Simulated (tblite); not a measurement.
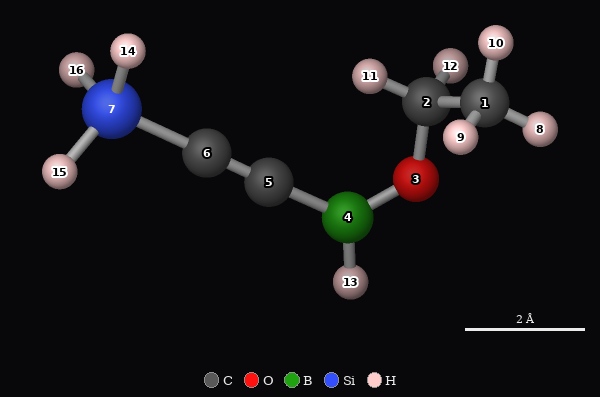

**Figure 1.** The structure as given in the input (ball-and-stick view, seen at a tilt; atoms are numbered from 1 in the order of the input).

## C₄H₉BOSi: frequency calculation

C₄H₉BOSi, SMILES CCOBC#C[SiH3], computed with GFN2-xTB harmonic vibrations, gas phase (tblite 0.8.0).

It belongs to a series of runs on one base structure; here: H on B replaced by OC2H5.

Input file:
```
{"job": {"kind": "ir", "xc": "GFN2-xTB", "basis": "xTB"}, "charge": 0, "multiplicity": 1}
C     -2.676019     0.967253    -0.020117
C     -1.787759    -0.210668     0.364407
O     -1.525090    -1.005077    -0.769735
B     -0.320197    -1.260435    -1.266838
C      0.981775    -0.745914    -0.650714
C      2.004991    -0.342039    -0.140266
Si     3.571289     0.254981     0.634653
H     -3.590213     0.607341    -0.485632
H     -2.157179     1.611643    -0.726020
H     -2.931932     1.543462     0.864788
H     -0.850250     0.146734     0.810091
H     -2.305503    -0.845820     1.093647
H     -0.301849    -1.934599    -2.229513
H      3.286458     1.522173     1.317272
H      4.579923     0.454021    -0.409042
H      4.013956    -0.754110     1.601609
```

The first line tells a small driver script what to run in tblite; the rest is the geometry in Å.

Hardware: 1 CPU thread, shared host.

Launched with:
```bash
OMP_NUM_THREADS=1 python <driver script> task.json out
```

What the program printed:
```
mode    cm-1     km/mol
  1      -8.0      0.07
  2      22.5      0.04
  3      64.7      0.71
  4     100.2      0.04
  5     173.9      2.37
  6     205.8      0.53
  7     227.3      1.23
  8     299.8      1.45
  9     325.2      0.91
 10     435.2     11.47
 11     487.8      8.94
 12     534.7     84.96
 13     541.3     87.74
 14     653.1     12.41
 15     748.8     75.27
 16     785.9    206.26
 17     789.6    258.30
 18     792.6    447.58
 19     835.0      5.11
 20     862.6      3.81
 21     959.1     57.59
 22    1031.2     20.22
 23    1087.7     19.45
 24    1125.6    107.56
 25    1158.0     24.59
 26    1251.5     34.65
 27    1320.3    277.97
 28    1349.1    214.00
 29    1400.6      5.63
 30    1472.1      2.46
 31    1480.2      3.09
 32    1494.3      3.21
 33    2228.3    416.71
 34    2239.8    396.89
 35    2245.3     25.04
 36    2254.4    176.96
 37    2592.9    169.03
 38    2899.5     33.67
 39    2920.1     40.43
 40    3040.5     26.84
 41    3046.4     17.70
 42    3047.9     30.84
```

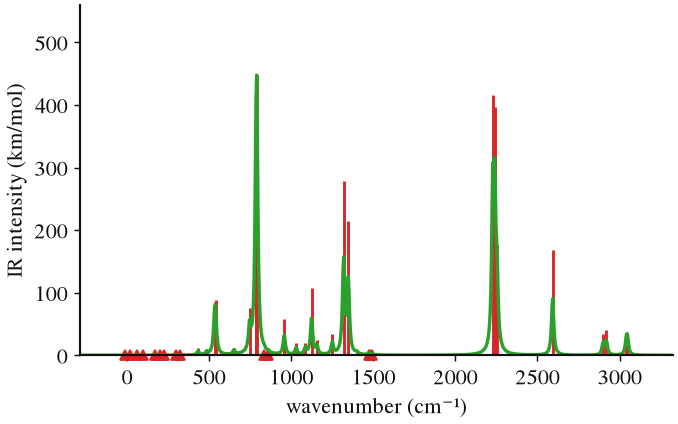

**Figure 2.** Harmonic infrared spectrum, unscaled: sticks (degenerate modes added up, dark ones marked on the axis) with a Lorentzian envelope of 16 cm⁻¹ full width, scaled to the tallest stick. 42 modes from 8i to 3048 cm⁻¹, none imaginary beyond the noise of the force constants (under 8i cm⁻¹). The strongest line is at 793 cm⁻¹ (448 km/mol).

Results in brief:

```csv
quantity,value
outcome,converged
total energy,−548.5530 eV
zero-point energy,72.2380 kcal/mol
wall time,0.79 s
peak memory,0.18 GiB
```

Hardware: one thread of Arm Neoverse N1. The machine was shared with other jobs.
